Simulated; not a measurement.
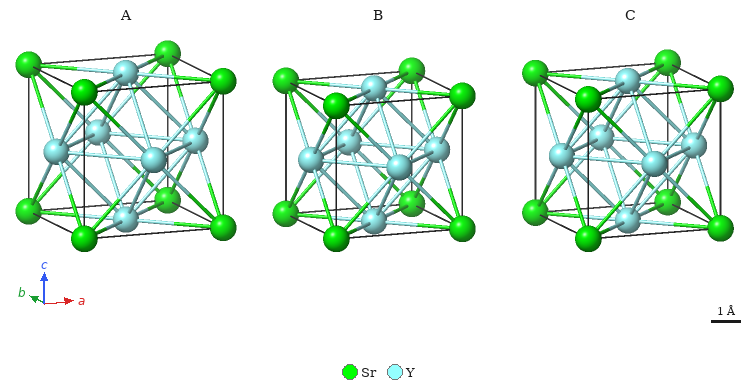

3 geometries from one relaxation of a crystal of SrY3 (built on the Cu3Au (L1_2)_221 type) (coarse preliminary run), in shuffled order. The picture is a ball-and-stick view of the cell of the calculation, seen slightly off an axis.

Case: Cu3Au (L1_2) type (Pm-3m, No. 221).

All numbers below come from DFT r2SCAN, scalar-relativistic, plane waves, PAW. Set-up: plane-wave cutoff 500 eV; k-point mesh 4 × 4 × 4; occupations gaussian; smearing width 0.1 eV; no spin polarisation; cell and atoms relaxed; force threshold 0.04 eV/Å; at most 70 steps.

**Order the frames from highest to lowest energy.**

B, C, A. They are steps 0, 1, 4, at +1.250 eV per cell of the calculation, +0.324 eV per cell of the calculation relative to the last. No atom moves by more than 0.005 Å relative to the cell. The volume changes by +33.8 %, with a = b = c 4.794 → 5.283 Å (+10.2 %). Near-neighbour distances that change, for instance: Sr–Y 3.390 → 3.735 Å, Y–Y 3.390 → 3.735 Å. The space group stays Pm-3m (No. 221). Over 3 accepted moves (4 points after the start) the energy falls by 1.250 eV per cell of the calculation. All forces vanish by symmetry, so only the cell relaxes. Pressure: 12.72 GPa at the start and 0.15 GPa at the end. The SCF was repeated once at an unchanged geometry on a basis and grid sized afresh for the cell, which shifted the energy by 7.0 meV per cell of the calculation at most. The run took 32 s on 1 thread of Arm Neoverse V1 (shared host), peak memory 0.65 GiB.
